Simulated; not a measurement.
# C3H5NO: geometry relaxation

C3H5NO, computed with PBE/def2-SVP, RKS.

The geometry comes from this level: PBE0-D4/def2-TZVP. Figures and captions count atoms from 1; the log counts them from 0 in places.

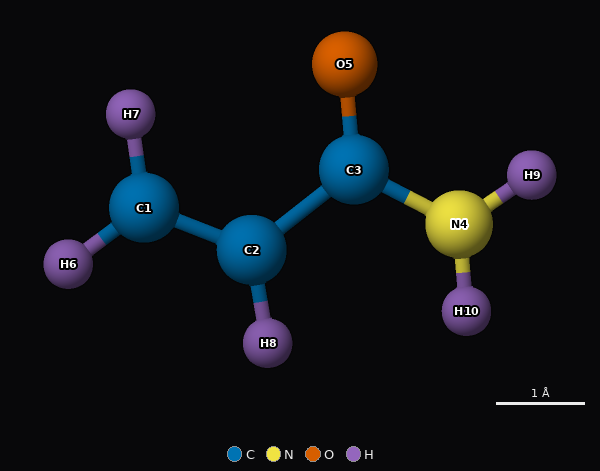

**Figure 1.** The structure as given in the input (ball-and-stick view, seen on its broad side; atoms are numbered from 1 in the order of the input). Bond lengths as drawn: C–C 1.32 to 1.49 Å, C–H 1.08 to 1.09 Å, C–N 1.36 Å, C–O 1.21 Å and H–N 1.00 Å.

Input file
```yaml
crystal:
  periodic: [false, false, false]
  atoms:
    - {symbol: C, position_ang: [-0.558600, -0.299760, 1.693560]}
    - {symbol: C, position_ang: [0.225020, 0.037950, 0.680540]}
    - {symbol: C, position_ang: [-0.272440, -0.052300, -0.720640]}
    - {symbol: N, position_ang: [0.631540, 0.322960, -1.661880]}
    - {symbol: O, position_ang: [-1.390460, -0.428740, -1.006250]}
    - {symbol: H, position_ang: [-0.221030, -0.243200, 2.721170]}
    - {symbol: H, position_ang: [-1.568270, -0.643650, 1.496300]}
    - {symbol: H, position_ang: [1.240620, 0.385630, 0.848750]}
    - {symbol: H, position_ang: [0.359560, 0.286490, -2.628460]}
    - {symbol: H, position_ang: [1.554040, 0.634620, -1.423100]}
basis:
  gaussian: {orbitals: def2-SVP}
hamiltonian: {xc: {name: PBE}}
relax: {f_tol: 0.002}
output: {orbitals: {seedname: orbitals}}
```

Command:
```bash
dft run job.yaml --threads 1 --pin off --max-ram 3480MiB --events-out events.jsonl --progress --plain --runs-dir runs
```

What the program printed
```
The last accepted step is kept in runs//last_step.txt (removed where the run ends without a failure and the disk answers)
Functional definition: PBE
  name "PBE"
  parameter kappa = 0.804
  parameter beta = 0.06672455060314922
  exchange = pbe_x(kappa = kappa, mu = beta*pi^2/3)
  correlation = pbe_c(beta = beta)
1079 factors; their error is unknown
mean field evaluation 1: about -6705.8975 eV, gradient 6.9e1 eV
mean field evaluation 2: about -6690.4499 eV, gradient 1.1e2 eV
mean field evaluation 4: about -6716.2735 eV, gradient 6.9e0 eV
mean field evaluation 8: about -6716.3684 eV, gradient 7.8e-2 eV
mean field evaluation 16: about -6716.3065 eV, gradient 7.9e-5 eV
mean field -6716.30645464 eV, -246.8197097320 hartree, gradient 1.3e-5 eV, S^2 0.000000; 0 other end points of the search recorded, 0 dependent functions left out
the calculation of the forces begins
reference -6716.30648349 eV, -246.8197107921 hartree; 19, 19 occupied and 76, 76 virtual orbitals, 1079 factors
relax step   1: F+E_penalty+E_count = -6716.30645464 eV  Δ(F+E_penalty+E_count) = +0.000e0 eV  max|allowed force component| = 1.314e0 eV/Å  Δτ_max = 0.0000 Å  (29 SCF iters, accepted)
these checks for a lower state are left out or cut short: starts, cluster_reference, orbital_swaps, neighbouring_geometries, increment
1079 factors; their error is unknown
mean field -6716.36381472 eV, -246.8218176759 hartree, gradient 1.3e-5 eV, S^2 0.000000; 0 other end points of the search recorded, 0 dependent functions left out
the calculation of the forces begins
reference -6716.36384386 eV, -246.8218187471 hartree; 19, 19 occupied and 76, 76 virtual orbitals, 1079 factors
relax step   2: F+E_penalty+E_count = -6716.36381472 eV  Δ(F+E_penalty+E_count) = -5.736e-2 eV  max|allowed force component| = 2.041e-1 eV/Å  Δτ_max = 0.0286 Å  (33 SCF iters, accepted)
these checks for a lower state are left out or cut short: starts, cluster_reference, orbital_swaps, neighbouring_geometries, increment
1079 factors; their error is unknown
mean field evaluation 32: about -6716.3673 eV, gradient 1.3e-5 eV
mean field -6716.36732308 eV, -246.8219466059 hartree, gradient 1.3e-5 eV, S^2 0.000000; 0 other end points of the search recorded, 0 dependent functions left out
the calculation of the forces begins
reference -6716.36735232 eV, -246.8219476805 hartree; 19, 19 occupied and 76, 76 virtual orbitals, 1079 factors
relax step   3: F+E_penalty+E_count = -6716.36732308 eV  Δ(F+E_penalty+E_count) = -3.508e-3 eV  max|allowed force component| = 3.926e-2 eV/Å  Δτ_max = 0.0097 Å  (34 SCF iters, accepted)
these checks for a lower state are left out or cut short: starts, cluster_reference, orbital_swaps, neighbouring_geometries, increment
1079 factors; their error is unknown
mean field -6716.36736645 eV, -246.8219481997 hartree, gradient 1.3e-5 eV, S^2 0.000000; 0 other end points of the search recorded, 0 dependent functions left out
the calculation of the forces begins
reference -6716.36739569 eV, -246.8219492744 hartree; 19, 19 occupied and 76, 76 virtual orbitals, 1079 factors
relax step   4: F+E_penalty+E_count = -6716.36736645 eV  Δ(F+E_penalty+E_count) = -4.337e-5 eV  max|allowed force component| = 1.269e-2 eV/Å  Δτ_max = 0.0018 Å  (34 SCF iters, accepted)
these checks for a lower state are left out or cut short: starts, cluster_reference, orbital_swaps, neighbouring_geometries, increment
1079 factors; their error is unknown
mean field -6716.36738236 eV, -246.8219487844 hartree, gradient 1.3e-5 eV, S^2 0.000000; 0 other end points of the search recorded, 0 dependent functions left out
the calculation of the forces begins
reference -6716.36741160 eV, -246.8219498591 hartree; 19, 19 occupied and 76, 76 virtual orbitals, 1079 factors
relax step   5: F+E_penalty+E_count = -6716.36738236 eV  Δ(F+E_penalty+E_count) = -1.591e-5 eV  max|allowed force component| = 8.926e-3 eV/Å  Δτ_max = 0.0029 Å  (34 SCF iters, accepted)
these checks for a lower state are left out or cut short: starts, cluster_reference, orbital_swaps, neighbouring_geometries, increment
1079 factors; their error is unknown
mean field -6716.36736488 eV, -246.8219481420 hartree, gradient 1.3e-5 eV, S^2 0.000000; 0 other end points of the search recorded, 0 dependent functions left out
the calculation of the forces begins
reference -6716.36739412 eV, -246.8219492166 hartree; 19, 19 occupied and 76, 76 virtual orbitals, 1079 factors
relax step   6: F+E_penalty+E_count = -6716.36736488 eV  Δ(F+E_penalty+E_count) = +1.748e-5 eV  max|allowed force component| = 1.972e-2 eV/Å  Δτ_max = 0.0012 Å  (34 SCF iters, rejected (line search))
these checks for a lower state are left out or cut short: starts, cluster_reference, orbital_swaps, neighbouring_geometries, increment
1079 factors; their error is unknown
mean field -6716.36738525 eV, -246.8219488907 hartree, gradient 1.3e-5 eV, S^2 0.000000; 0 other end points of the search recorded, 0 dependent functions left out
the calculation of the forces begins
reference -6716.36741450 eV, -246.8219499655 hartree; 19, 19 occupied and 76, 76 virtual orbitals, 1079 factors
relax step   7: F+E_penalty+E_count = -6716.36738525 eV  Δ(F+E_penalty+E_count) = -2.894e-6 eV  max|allowed force component| = 8.682e-4 eV/Å  Δτ_max = 0.0006 Å  (34 SCF iters, accepted)
1079 factors; their error is unknown
mean field evaluation 64: about -6716.3674 eV, gradient 1.7e-4 eV
```

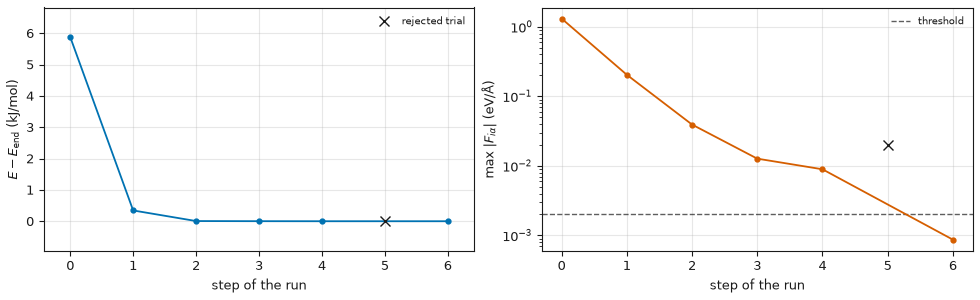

**Figure 2.** Progress of the relaxation, step by step (the first geometry is step 0 here and step 1 in the log).

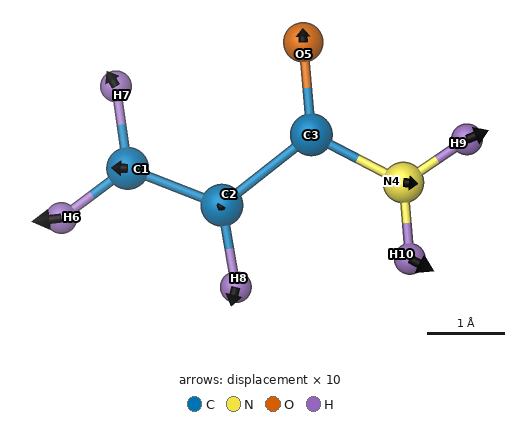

**Figure 3.** The starting structure with the displacements as black arrows, magnified 10 times (ball-and-stick view, seen on its broad side). The two geometries are laid on each other by the best rigid fit. Over 6 geometry steps the energy falls by 5.88 kJ/mol. The largest force component goes from 1.3 to 0.00087 eV/Å. The line search rejected the trial step at point 5 (counted from 0) and went back. H6 moves most after the best rigid fit: 0.040 Å. Largest moves by element: H 0.040 Å, C 0.022 Å, N 0.020 Å, O 0.019 Å. Distances before and after: C1–C2 1.325 → 1.344 Å, C2–H8 1.087 → 1.104 Å, C1–H6 1.083 → 1.100 Å, C3–N4 1.358 → 1.374 Å. (Atoms are counted from 1 in the order of the input.)

```
mean field -6716.36738525 eV, -246.8219488907 hartree, gradient 1.3e-5 eV, S^2 0.000000; 1 other end points of the search recorded, 0 dependent functions left out
the calculation of the forces begins
reference -6716.36741450 eV, -246.8219499655 hartree; 19, 19 occupied and 76, 76 virtual orbitals, 1079 factors
Total energy: -6716.36741450 eV, -246.8219499655 hartree
Atom 0 at    -0.565617    -0.303379     1.714386 Å, force     0.000868    -0.000623    -0.000317 eV/Å
Atom 1 at     0.230275     0.039365     0.686946 Å, force    -0.000365    -0.000122     0.000119 eV/Å
Atom 2 at    -0.274582    -0.052727    -0.726393 Å, force    -0.000152    -0.000102     0.000332 eV/Å
Atom 3 at     0.638560     0.327020    -1.679838 Å, force    -0.000034     0.000025     0.000075 eV/Å
Atom 4 at    -1.407561    -0.434730    -1.011763 Å, force     0.000138     0.000052    -0.000053 eV/Å
Atom 5 at    -0.227966    -0.247950     2.760105 Å, force    -0.000146     0.000134    -0.000123 eV/Å
Atom 6 at    -1.589891    -0.651514     1.501296 Å, force    -0.000293     0.000418     0.000055 eV/Å
Atom 7 at     1.261919     0.392094     0.862893 Å, force    -0.000121     0.000251    -0.000151 eV/Å
Atom 8 at     0.356946     0.287473    -2.659373 Å, force     0.000108    -0.000002     0.000044 eV/Å
Atom 9 at     1.577899     0.644348    -1.448270 Å, force    -0.000003    -0.000030     0.000019 eV/Å
Dipole moment:     0.683729     0.241084     0.000558 e Å
```

Trajectory as extended XYZ (Å, eV, eV/Å), 7 frames, from step=1 to step=7
```
10
Properties=species:S:1:pos:R:3:forces:R:3 step=1 energy=-6716.30645
C    -0.5586   -0.2998    1.6936   -0.2749  -0.1288   0.5256
C     0.2250    0.0379    0.6805    0.2843   0.1342  -0.5630
C    -0.2724   -0.0523   -0.7206    0.4924   0.1556   0.2981
N     0.6315    0.3230   -1.6619    0.1397   0.0486  -0.0024
O    -1.3905   -0.4287   -1.0063   -1.3136  -0.4458  -0.2824
H    -0.2210   -0.2432    2.7212    0.1780   0.0266   0.5949
H    -1.5683   -0.6437    1.4963   -0.5832  -0.1968  -0.1419
H     1.2406    0.3856    0.8488    0.5802   0.1969   0.1237
H     0.3596    0.2865   -2.6285   -0.1813  -0.0228  -0.6723
H     1.5540    0.6346   -1.4231    0.6783   0.2322   0.1196
10
Properties=species:S:1:pos:R:3:forces:R:3 step=2 energy=-6716.36381
C    -0.5640   -0.3026    1.7093   -0.0302  -0.0171   0.1111
C     0.2278    0.0387    0.6837    0.0266   0.0166  -0.1180
C    -0.2743   -0.0526   -0.7266   -0.0190  -0.0106   0.0593
N     0.6372    0.3259   -1.6755    0.0521   0.0183   0.0036
O    -1.4050   -0.4335   -1.0129   -0.2041  -0.0693  -0.0430
H    -0.2239   -0.2459    2.7495    0.0490   0.0082   0.1485
H    -1.5853   -0.6502    1.5064   -0.1465  -0.0484  -0.0557
H     1.2553    0.3904    0.8557    0.1529   0.0511   0.0439
H     0.3609    0.2884   -2.6526   -0.0438  -0.0057  -0.1606
H     1.5713    0.6415   -1.4370    0.1631   0.0568   0.0111
10
Properties=species:S:1:pos:R:3:forces:R:3 step=3 energy=-6716.36732
C    -0.5656   -0.3034    1.7139    0.0005  -0.0021   0.0233
C     0.2292    0.0391    0.6858    0.0068   0.0027  -0.0095
C    -0.2750   -0.0528   -0.7275   -0.0393  -0.0131  -0.0013
N     0.6386    0.3267   -1.6800    0.0143   0.0045   0.0109
O    -1.4082   -0.4347   -1.0131    0.0123   0.0039   0.0011
H    -0.2257   -0.2471    2.7589    0.0004   0.0004   0.0000
H    -1.5905   -0.6520    1.5054   -0.0016   0.0007  -0.0127
H     1.2608    0.3919    0.8610    0.0024   0.0007   0.0048
H     0.3594    0.2884   -2.6601   -0.0019  -0.0006  -0.0035
H     1.5769    0.6439   -1.4443    0.0060   0.0028  -0.0130
10
Properties=species:S:1:pos:R:3:forces:R:3 step=4 energy=-6716.36737
C    -0.5655   -0.3037    1.7142    0.0004   0.0026   0.0091
C     0.2297    0.0391    0.6863    0.0017   0.0009  -0.0017
C    -0.2750   -0.0528   -0.7271   -0.0127  -0.0058  -0.0028
N     0.6386    0.3268   -1.6801    0.0038   0.0013   0.0110
O    -1.4081   -0.4348   -1.0125    0.0073   0.0031   0.0001
H    -0.2265   -0.2474    2.7596   -0.0007  -0.0010  -0.0024
H    -1.5904   -0.6515    1.5037    0.0025  -0.0002  -0.0059
H     1.2613    0.3921    0.8621   -0.0018  -0.0012   0.0000
H     0.3585    0.2881   -2.6601   -0.0006  -0.0003   0.0012
H     1.5773    0.6442   -1.4459    0.0000   0.0004  -0.0085
10
Properties=species:S:1:pos:R:3:forces:R:3 step=5 energy=-6716.36738
C    -0.5657   -0.3035    1.7144    0.0003   0.0000   0.0002
C     0.2304    0.0393    0.6872    0.0034   0.0015  -0.0026
C    -0.2742   -0.0527   -0.7261   -0.0089  -0.0029  -0.0043
N     0.6385    0.3270   -1.6800    0.0043   0.0013   0.0032
O    -1.4072   -0.4347   -1.0113    0.0007   0.0003  -0.0006
H    -0.2283   -0.2480    2.7601   -0.0005  -0.0003   0.0005
H    -1.5900   -0.6514    1.5009    0.0006   0.0003   0.0006
H     1.2620    0.3920    0.8631    0.0012   0.0004   0.0015
H     0.3567    0.2874   -2.6595   -0.0006  -0.0003   0.0020
H     1.5779    0.6445   -1.4488   -0.0004  -0.0002  -0.0005
10
Properties=species:S:1:pos:R:3:forces:R:3 step=6 energy=-6716.36737 accepted=F
C    -0.5654   -0.3034    1.7140    0.0032   0.0009   0.0041
C     0.2306    0.0395    0.6866   -0.0144  -0.0053   0.0052
C    -0.2752   -0.0530   -0.7265    0.0197   0.0068   0.0122
N     0.6386    0.3270   -1.6790   -0.0073  -0.0014  -0.0179
O    -1.4081   -0.4350   -1.0121    0.0000   0.0000   0.0005
H    -0.2277   -0.2480    2.7597   -0.0011   0.0001  -0.0001
H    -1.5897   -0.6512    1.5008   -0.0001  -0.0005   0.0000
H     1.2622    0.3924    0.8627   -0.0016  -0.0009  -0.0033
H     0.3567    0.2874   -2.6585    0.0035   0.0013  -0.0036
H     1.5780    0.6443   -1.4477   -0.0019  -0.0008   0.0029
10
Properties=species:S:1:pos:R:3:forces:R:3 step=7 energy=-6716.36738
C    -0.5656   -0.3034    1.7144    0.0009  -0.0006  -0.0003
C     0.2303    0.0394    0.6869   -0.0004  -0.0001   0.0001
C    -0.2746   -0.0527   -0.7264   -0.0002  -0.0001   0.0003
N     0.6386    0.3270   -1.6798    0.0000   0.0000   0.0001
O    -1.4076   -0.4347   -1.0118    0.0001   0.0001  -0.0001
H    -0.2280   -0.2480    2.7601   -0.0001   0.0001  -0.0001
H    -1.5899   -0.6515    1.5013   -0.0003   0.0004   0.0001
H     1.2619    0.3921    0.8629   -0.0001   0.0003  -0.0002
H     0.3569    0.2875   -2.6594    0.0001   0.0000   0.0000
H     1.5779    0.6443   -1.4483    0.0000   0.0000   0.0000
```

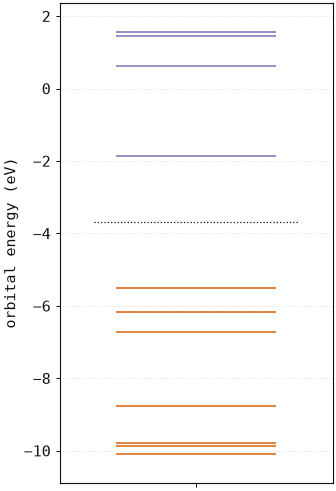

**Figure 4.** Orbital energies near the frontier; the dotted line parts filled from empty levels, and levels within 0.02 eV of each other stand side by side. Highest filled −5.52 eV, lowest empty −1.86 eV, 3.66 eV apart.

Key numbers

- outcome: converged
- total energy: −246.821950 hartree
- basis functions: 95
- largest force: 0.001 eV/Å
- SCF solution under orbital rotations: stable
- HOMO: −5.52 eV
- LUMO: −1.86 eV
- dipole moment: 3.48 D
- hardware: 1 thread of Arm Neoverse V2, 24 GiB of memory available, shared host
- wall time: 20 s
- peak memory: 0.17 GiB
